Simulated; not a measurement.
**Molecular dynamics of C₃H₇NSSi (part 1 of 3)**

System: C₃H₇NSSi.
Method: RKS B3LYP-D4/def2-SVP.

It belongs to a series of runs on one base structure; here: dynamics from the highest image of the converged band.

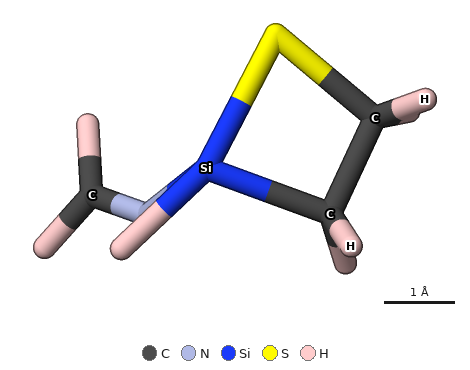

Fig. 1: The starting structure (stick view, seen at a tilt).

**The input**
```yaml
crystal:
  periodic: [false, false, false]
  atoms:
    - { symbol: C, position_ang: [-0.147554, -2.647488, 0.754607] }
    - { symbol: "N", position_ang: [0.103335, -1.661993, -0.031877] }
    - { symbol: Si, position_ang: [0.987778, -0.116056, -0.158869] }
    - { symbol: C, position_ang: [-0.15735, 1.155313, -1.010307] }
    - { symbol: C, position_ang: [-0.254882, 2.088791, 0.223313] }
    - { symbol: S, position_ang: [0.906441, 1.327131, 1.484146] }
    - { symbol: H, position_ang: [-0.15952, -2.52434, 1.849029] }
    - { symbol: H, position_ang: [-0.341956, -3.652469, 0.35321] }
    - { symbol: H, position_ang: [1.109124, -1.64465, -0.91291] }
    - { symbol: H, position_ang: [0.308287, 1.652517, -1.875042] }
    - { symbol: H, position_ang: [-1.129142, 0.752636, -1.330804] }
    - { symbol: H, position_ang: [-1.267884, 2.114475, 0.651312] }
    - { symbol: H, position_ang: [0.063526, 3.121434, 0.01899] }
basis:
  gaussian: { orbitals: def2-SVP }
hamiltonian:
  xc: b3lyp
  dispersion: d4
md:
  timestep: 0.5
  n_steps: 122
  ensemble: nve
  temperature: 300.0
  initial_velocities: maxwell_boltzmann
  seed: 5043
```

Machine: 2 threads of Arm Neoverse N1, 24 GiB of memory available, shared host.

Run as:
```bash
dft run input.yaml --threads 2 --pin off --max-ram 3072MiB --backend cpu --events-out ev --progress --plain --runs-dir out
```

**Log**
```
Engine: dft, aarch64-unknown-linux-gnu
Functional definition: B3LYP
  parameter a0 = 0.2
  parameter ax = 0.72
  parameter ac = 0.81
  exchange = (1 - a0 - ax)*slater_x + ax*b88_x + a0*exact_x
  correlation = (1 - ac)*vwn_rpa_c + ac*lyp_c
1391 factors; integrals over basis functions are off by at most 3.8e-4 eV
mean field evaluation 1: about -23405.4173 eV, gradient 6.8e1 eV
mean field evaluation 2: about -23374.2751 eV, gradient 1.2e2 eV
mean field evaluation 4: about -23416.8499 eV, gradient 1.4e1 eV
mean field evaluation 8: about -23417.3431 eV, gradient 3.1e-1 eV
mean field evaluation 16: about -23417.3434 eV, gradient 3.8e-5 eV
mean field -23417.34340211 eV, -860.5714971821 hartree, gradient 3.8e-5 eV, S^2 0.000000; 0 other end points of the search recorded, 0 dependent functions left out
the calculation of the forces begins
reference -23417.34366800 eV, -860.5715069533 hartree; 31, 31 occupied and 96, 96 virtual orbitals, 1391 factors
md step     0: t =     0.00 fs  T =   300.0 K  F+E_penalty+E_count = -23417.90006469 eV  E_kin = 0.426558 eV  conserved = -23417.47350669 eV  (29 SCF iters)
these checks for a lower state are left out or cut short: starts, cluster_reference, orbital_swaps, neighbouring_geometries, increment
1391 factors; integrals over basis functions are off by at most 3.9e-4 eV
mean field -23417.33147995 eV, -860.5710590507 hartree, gradient 1.4e-5 eV, S^2 0.000000; 0 other end points of the search recorded, 0 dependent functions left out
the calculation of the forces begins
reference -23417.33174590 eV, -860.5710688242 hartree; 31, 31 occupied and 96, 96 virtual orbitals, 1391 factors
md step     1: t =     0.50 fs  T =   291.2 K  F+E_penalty+E_count = -23417.88736225 eV  E_kin = 0.414052 eV  conserved = -23417.47330988 eV  (33 SCF iters, 3 dispersion substeps)
[... from here on the SCF iterations and repeated set-up lines of each step are left out, up to the last step ...]
md step     2: t =     1.00 fs  T =   267.4 K  F+E_penalty+E_count = -23417.85295025 eV  E_kin = 0.380260 eV  conserved = -23417.47269030 eV  (32 SCF iters, 3 dispersion substeps)
md step     3: t =     1.50 fs  T =   235.5 K  F+E_penalty+E_count = -23417.80662317 eV  E_kin = 0.334783 eV  conserved = -23417.47183969 eV  (33 SCF iters, 3 dispersion substeps)
md step     4: t =     2.00 fs  T =   204.4 K  F+E_penalty+E_count = -23417.76165635 eV  E_kin = 0.290581 eV  conserved = -23417.47107566 eV  (33 SCF iters, 3 dispersion substeps)
md step     5: t =     2.50 fs  T =   182.3 K  F+E_penalty+E_count = -23417.72989958 eV  E_kin = 0.259192 eV  conserved = -23417.47070742 eV  (33 SCF iters, 3 dispersion substeps)
md step     6: t =     3.00 fs  T =   173.2 K  F+E_penalty+E_count = -23417.71707497 eV  E_kin = 0.246205 eV  conserved = -23417.47086969 eV  (27 SCF iters, 3 dispersion substeps)
md step     7: t =     3.50 fs  T =   175.3 K  F+E_penalty+E_count = -23417.72072658 eV  E_kin = 0.249278 eV  conserved = -23417.47144825 eV  (33 SCF iters, 3 dispersion substeps)
md step     8: t =     4.00 fs  T =   182.7 K  F+E_penalty+E_count = -23417.73191301 eV  E_kin = 0.259755 eV  conserved = -23417.47215757 eV  (33 SCF iters, 3 dispersion substeps)
md step     9: t =     4.50 fs  T =   187.6 K  F+E_penalty+E_count = -23417.73951506 eV  E_kin = 0.266809 eV  conserved = -23417.47270595 eV  (33 SCF iters, 3 dispersion substeps)
md step    10: t =     5.00 fs  T =   184.2 K  F+E_penalty+E_count = -23417.73476115 eV  E_kin = 0.261845 eV  conserved = -23417.47291620 eV  (33 SCF iters, 3 dispersion substeps)
md step    11: t =     5.50 fs  T =   169.7 K  F+E_penalty+E_count = -23417.71408581 eV  E_kin = 0.241330 eV  conserved = -23417.47275570 eV  (33 SCF iters, 3 dispersion substeps)
md step    12: t =     6.00 fs  T =   145.9 K  F+E_penalty+E_count = -23417.67977566 eV  E_kin = 0.207476 eV  conserved = -23417.47230015 eV  (33 SCF iters, 3 dispersion substeps)
md step    13: t =     6.50 fs  T =   117.6 K  F+E_penalty+E_count = -23417.63885702 eV  E_kin = 0.167169 eV  conserved = -23417.47168800 eV  (34 SCF iters, 3 dispersion substeps)
md step    14: t =     7.00 fs  T =    91.3 K  F+E_penalty+E_count = -23417.60091317 eV  E_kin = 0.129827 eV  conserved = -23417.47108661 eV  (27 SCF iters, 3 dispersion substeps)
md step    15: t =     7.50 fs  T =    73.7 K  F+E_penalty+E_count = -23417.57539790 eV  E_kin = 0.104735 eV  conserved = -23417.47066301 eV  (27 SCF iters, 3 dispersion substeps)
md step    16: t =     8.00 fs  T =    69.2 K  F+E_penalty+E_count = -23417.56896756 eV  E_kin = 0.098423 eV  conserved = -23417.47054464 eV  (27 SCF iters, 3 dispersion substeps)
md step    17: t =     8.50 fs  T =    79.3 K  F+E_penalty+E_count = -23417.58347154 eV  E_kin = 0.112695 eV  conserved = -23417.47077615 eV  (27 SCF iters, 3 dispersion substeps)
md step    18: t =     9.00 fs  T =   101.2 K  F+E_penalty+E_count = -23417.61525541 eV  E_kin = 0.143956 eV  conserved = -23417.47129903 eV  (30 SCF iters, 3 dispersion substeps)
md step    19: t =     9.50 fs  T =   129.5 K  F+E_penalty+E_count = -23417.65609849 eV  E_kin = 0.184134 eV  conserved = -23417.47196476 eV  (34 SCF iters, 3 dispersion substeps)
md step    20: t =    10.00 fs  T =   156.8 K  F+E_penalty+E_count = -23417.69556394 eV  E_kin = 0.222986 eV  conserved = -23417.47257817 eV  (33 SCF iters, 3 dispersion substeps)
md step    21: t =    10.50 fs  T =   176.6 K  F+E_penalty+E_count = -23417.72408908 eV  E_kin = 0.251139 eV  conserved = -23417.47295036 eV  (33 SCF iters, 3 dispersion substeps)
md step    22: t =    11.00 fs  T =   185.0 K  F+E_penalty+E_count = -23417.73598829 eV  E_kin = 0.263045 eV  conserved = -23417.47294343 eV  (33 SCF iters, 3 dispersion substeps)
md step    23: t =    11.50 fs  T =   182.2 K  F+E_penalty+E_count = -23417.73158389 eV  E_kin = 0.259063 eV  conserved = -23417.47252080 eV  (33 SCF iters, 3 dispersion substeps)
md step    24: t =    12.00 fs  T =   172.9 K  F+E_penalty+E_count = -23417.71769163 eV  E_kin = 0.245903 eV  conserved = -23417.47178816 eV  (33 SCF iters, 3 dispersion substeps)
md step    25: t =    12.50 fs  T =   165.2 K  F+E_penalty+E_count = -23417.70586987 eV  E_kin = 0.234875 eV  conserved = -23417.47099483 eV  (33 SCF iters, 3 dispersion substeps)
md step    26: t =    13.00 fs  T =   167.4 K  F+E_penalty+E_count = -23417.70851637 eV  E_kin = 0.238066 eV  conserved = -23417.47045064 eV  (33 SCF iters, 3 dispersion substeps)
md step    27: t =    13.50 fs  T =   185.5 K  F+E_penalty+E_count = -23417.73413274 eV  E_kin = 0.263759 eV  conserved = -23417.47037384 eV  (33 SCF iters, 3 dispersion substeps)
md step    28: t =    14.00 fs  T =   220.3 K  F+E_penalty+E_count = -23417.78403630 eV  E_kin = 0.313273 eV  conserved = -23417.47076354 eV  (33 SCF iters, 3 dispersion substeps)
md step    29: t =    14.50 fs  T =   267.9 K  F+E_penalty+E_count = -23417.85237009 eV  E_kin = 0.380966 eV  conserved = -23417.47140369 eV  (33 SCF iters, 3 dispersion substeps)
md step    30: t =    15.00 fs  T =   321.7 K  F+E_penalty+E_count = -23417.92936310 eV  E_kin = 0.457369 eV  conserved = -23417.47199363 eV  (33 SCF iters, 3 dispersion substeps)
md step    31: t =    15.50 fs  T =   375.3 K  F+E_penalty+E_count = -23418.00592940 eV  E_kin = 0.533628 eV  conserved = -23417.47230183 eV  (33 SCF iters, 3 dispersion substeps)
md step    32: t =    16.00 fs  T =   425.6 K  F+E_penalty+E_count = -23418.07731627 eV  E_kin = 0.605073 eV  conserved = -23417.47224301 eV  (33 SCF iters, 3 dispersion substeps)
md step    33: t =    16.50 fs  T =   473.1 K  F+E_penalty+E_count = -23418.14456323 eV  E_kin = 0.672695 eV  conserved = -23417.47186863 eV  (33 SCF iters, 3 dispersion substeps)
md step    34: t =    17.00 fs  T =   522.2 K  F+E_penalty+E_count = -23418.21381272 eV  E_kin = 0.742495 eV  conserved = -23417.47131771 eV  (33 SCF iters, 3 dispersion substeps)
md step    35: t =    17.50 fs  T =   579.1 K  F+E_penalty+E_count = -23418.29416527 eV  E_kin = 0.823395 eV  conserved = -23417.47077049 eV  (33 SCF iters, 3 dispersion substeps)
md step    36: t =    18.00 fs  T =   650.2 K  F+E_penalty+E_count = -23418.39483154 eV  E_kin = 0.924426 eV  conserved = -23417.47040596 eV  (32 SCF iters, 3 dispersion substeps)
md step    37: t =    18.50 fs  T =   739.8 K  F+E_penalty+E_count = -23418.52226285 eV  E_kin = 1.051900 eV  conserved = -23417.47036308 eV  (30 SCF iters, 3 dispersion substeps)
md step    38: t =    19.00 fs  T =   849.0 K  F+E_penalty+E_count = -23418.67792266 eV  E_kin = 1.207224 eV  conserved = -23417.47069894 eV  (32 SCF iters, 3 dispersion substeps)
md step    39: t =    19.50 fs  T =   974.8 K  F+E_penalty+E_count = -23418.85733125 eV  E_kin = 1.385962 eV  conserved = -23417.47136940 eV  (31 SCF iters, 3 dispersion substeps)
md step    40: t =    20.00 fs  T =  1110.1 K  F+E_penalty+E_count = -23419.05069689 eV  E_kin = 1.578451 eV  conserved = -23417.47224589 eV  (32 SCF iters, 3 dispersion substeps)
md step    41: t =    20.50 fs  T =  1246.1 K  F+E_penalty+E_count = -23419.24490068 eV  E_kin = 1.771739 eV  conserved = -23417.47316170 eV  (32 SCF iters, 3 dispersion substeps)
md step    42: t =    21.00 fs  T =  1373.0 K  F+E_penalty+E_count = -23419.42616770 eV  E_kin = 1.952214 eV  conserved = -23417.47395329 eV  (32 SCF iters, 3 dispersion substeps)
md step    43: t =    21.50 fs  T =  1482.7 K  F+E_penalty+E_count = -23419.58273551 eV  E_kin = 2.108246 eV  conserved = -23417.47448991 eV  (31 SCF iters, 3 dispersion substeps)
md step    44: t =    22.00 fs  T =  1570.0 K  F+E_penalty+E_count = -23419.70701864 eV  E_kin = 2.232329 eV  conserved = -23417.47468916 eV  (32 SCF iters, 3 dispersion substeps)
md step    45: t =    22.50 fs  T =  1633.3 K  F+E_penalty+E_count = -23419.79689806 eV  E_kin = 2.322347 eV  conserved = -23417.47455057 eV  (32 SCF iters, 3 dispersion substeps)
md step    46: t =    23.00 fs  T =  1674.9 K  F+E_penalty+E_count = -23419.85564868 eV  E_kin = 2.381468 eV  conserved = -23417.47418074 eV  (32 SCF iters, 3 dispersion substeps)
md step    47: t =    23.50 fs  T =  1699.4 K  F+E_penalty+E_count = -23419.89013279 eV  E_kin = 2.416345 eV  conserved = -23417.47378759 eV  (32 SCF iters, 3 dispersion substeps)
md step    48: t =    24.00 fs  T =  1711.8 K  F+E_penalty+E_count = -23419.90748233 eV  E_kin = 2.433884 eV  conserved = -23417.47359847 eV  (32 SCF iters, 3 dispersion substeps)
md step    49: t =    24.50 fs  T =  1714.5 K  F+E_penalty+E_count = -23419.91154909 eV  E_kin = 2.437812 eV  conserved = -23417.47373663 eV  (32 SCF iters, 3 dispersion substeps)
md step    50: t =    25.00 fs  T =  1706.8 K  F+E_penalty+E_count = -23419.90098777 eV  E_kin = 2.426845 eV  conserved = -23417.47414286 eV  (32 SCF iters, 3 dispersion substeps)
md step    51: t =    25.50 fs  T =  1684.8 K  F+E_penalty+E_count = -23419.87014072 eV  E_kin = 2.395530 eV  conserved = -23417.47461089 eV  (33 SCF iters, 3 dispersion substeps)
md step    52: t =    26.00 fs  T =  1643.8 K  F+E_penalty+E_count = -23419.81222840 eV  E_kin = 2.337323 eV  conserved = -23417.47490510 eV  (33 SCF iters, 3 dispersion substeps)
md step    53: t =    26.50 fs  T =  1581.2 K  F+E_penalty+E_count = -23419.72306268 eV  E_kin = 2.248190 eV  conserved = -23417.47487268 eV  (33 SCF iters, 3 dispersion substeps)
md step    54: t =    27.00 fs  T =  1497.3 K  F+E_penalty+E_count = -23419.60344822 eV  E_kin = 2.128961 eV  conserved = -23417.47448691 eV  (34 SCF iters, 3 dispersion substeps)
md step    55: t =    27.50 fs  T =  1396.5 K  F+E_penalty+E_count = -23419.45939266 eV  E_kin = 1.985574 eV  conserved = -23417.47381856 eV  (34 SCF iters, 3 dispersion substeps)
md step    56: t =    28.00 fs  T =  1285.4 K  F+E_penalty+E_count = -23419.30059038 eV  E_kin = 1.827602 eV  conserved = -23417.47298861 eV  (30 SCF iters, 3 dispersion substeps)
md step    57: t =    28.50 fs  T =  1172.0 K  F+E_penalty+E_count = -23419.13857439 eV  E_kin = 1.666433 eV  conserved = -23417.47214092 eV  (34 SCF iters, 3 dispersion substeps)
md step    58: t =    29.00 fs  T =  1064.7 K  F+E_penalty+E_count = -23418.98524439 eV  E_kin = 1.513809 eV  conserved = -23417.47143583 eV  (34 SCF iters, 3 dispersion substeps)
md step    59: t =    29.50 fs  T =   970.5 K  F+E_penalty+E_count = -23418.85099947 eV  E_kin = 1.379976 eV  conserved = -23417.47102327 eV  (34 SCF iters, 3 dispersion substeps)
md step    60: t =    30.00 fs  T =   894.1 K  F+E_penalty+E_count = -23418.74229904 eV  E_kin = 1.271327 eV  conserved = -23417.47097197 eV  (34 SCF iters, 3 dispersion substeps)
md step    61: t =    30.50 fs  T =   836.2 K  F+E_penalty+E_count = -23418.66013158 eV  E_kin = 1.188893 eV  conserved = -23417.47123832 eV  (35 SCF iters, 3 dispersion substeps)
md step    62: t =    31.00 fs  T =   793.8 K  F+E_penalty+E_count = -23418.60041492 eV  E_kin = 1.128723 eV  conserved = -23417.47169236 eV  (35 SCF iters, 3 dispersion substeps)
md step    63: t =    31.50 fs  T =   762.2 K  F+E_penalty+E_count = -23418.55596377 eV  E_kin = 1.083794 eV  conserved = -23417.47216980 eV  (34 SCF iters, 3 dispersion substeps)
md step    64: t =    32.00 fs  T =   736.1 K  F+E_penalty+E_count = -23418.51908776 eV  E_kin = 1.046570 eV  conserved = -23417.47251793 eV  (34 SCF iters, 3 dispersion substeps)
md step    65: t =    32.50 fs  T =   711.3 K  F+E_penalty+E_count = -23418.48400357 eV  E_kin = 1.011380 eV  conserved = -23417.47262381 eV  (34 SCF iters, 3 dispersion substeps)
md step    66: t =    33.00 fs  T =   686.5 K  F+E_penalty+E_count = -23418.44854456 eV  E_kin = 0.976101 eV  conserved = -23417.47244309 eV  (34 SCF iters, 3 dispersion substeps)
md step    67: t =    33.50 fs  T =   663.1 K  F+E_penalty+E_count = -23418.41484948 eV  E_kin = 0.942833 eV  conserved = -23417.47201598 eV  (35 SCF iters, 3 dispersion substeps)
md step    68: t =    34.00 fs  T =   645.4 K  F+E_penalty+E_count = -23418.38910169 eV  E_kin = 0.917626 eV  conserved = -23417.47147611 eV  (34 SCF iters, 3 dispersion substeps)
md step    69: t =    34.50 fs  T =   639.6 K  F+E_penalty+E_count = -23418.38042056 eV  E_kin = 0.909378 eV  conserved = -23417.47104248 eV  (34 SCF iters, 3 dispersion substeps)
md step    70: t =    35.00 fs  T =   651.8 K  F+E_penalty+E_count = -23418.39774815 eV  E_kin = 0.926761 eV  conserved = -23417.47098679 eV  (34 SCF iters, 3 dispersion substeps)
md step    71: t =    35.50 fs  T =   684.0 K  F+E_penalty+E_count = -23418.44400393 eV  E_kin = 0.972507 eV  conserved = -23417.47149725 eV  (35 SCF iters, 3 dispersion substeps)
md step    72: t =    36.00 fs  T =   730.9 K  F+E_penalty+E_count = -23418.51170513 eV  E_kin = 1.039173 eV  conserved = -23417.47253225 eV  (35 SCF iters, 3 dispersion substeps)
md step    73: t =    36.50 fs  T =   781.0 K  F+E_penalty+E_count = -23418.58435095 eV  E_kin = 1.110492 eV  conserved = -23417.47385913 eV  (35 SCF iters, 3 dispersion substeps)
md step    74: t =    37.00 fs  T =   820.2 K  F+E_penalty+E_count = -23418.64135923 eV  E_kin = 1.166168 eV  conserved = -23417.47519163 eV  (31 SCF iters, 3 dispersion substeps)
md step    75: t =    37.50 fs  T =   834.7 K  F+E_penalty+E_count = -23418.66305109 eV  E_kin = 1.186802 eV  conserved = -23417.47624867 eV  (35 SCF iters, 3 dispersion substeps)
```

The B3LYP-D4/def2-SVP dynamics run behind this (13 atoms in its input) took 15 min of wall time on 2 threads of Arm Neoverse N1. The machine was shared, so the time is rough. The program was a development build.
